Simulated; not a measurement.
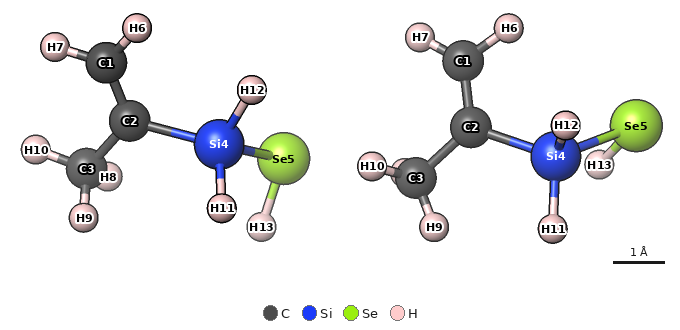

Two geometries of C3H8SeSi, drawn at one scale. One is the start of a relaxation, the other its converged end. A ball-and-stick model, seen face on.

These are results of RHF/def2-SVP, not measurements. Settings: no spin polarisation; force threshold 0.015 eV/Å; at most 40 steps.

Question: Which geometry has the lower energy?

Answer: The left one is the relaxed one. The run prepares an end point of a later path (torsion) calculation, from a guessed geometry. The largest move after the best rigid fit is that of H13, 1.27 Å. Largest moves by element: H 1.27 Å, Se 0.96 Å, C 0.77 Å, Si 0.28 Å. Near-neighbour distances that change, for instance: Se5–H13 1.564 → 1.456 Å, Si4–Se5 2.205 → 2.310 Å, C1–H6 1.155 → 1.084 Å, C3–H8 1.151 → 1.093 Å. Bond angles that change, for instance: Si4–Se5–H13 88.6° → 95.1°, C2–C1–H6 115.9° → 122.4°, Se5–Si4–H11 112.6° → 107.1°. Groups turn about C2–Si4 by about 60°, C2–C3 by about 55°, Si4–Se5 by about 25°. Over 32 accepted moves (37 points after the start) the energy falls by 16.6 kcal/mol. The largest force component goes from 2.7 to 0.01 eV/Å. The line search rejected the trial steps at points 9, 12, 16, 31, 33 of the run.

The run behind this (13 atoms in its input) took 84 s (wall time) on 2 threads of Arm Neoverse V2, with a peak memory of 0.34 GiB. The command was `dft run input.yaml --threads 2 --pin off --max-ram 3072MiB --backend cpu --events-out ev --progress --plain --runs-dir out`. The host was shared, and the program was a development build.
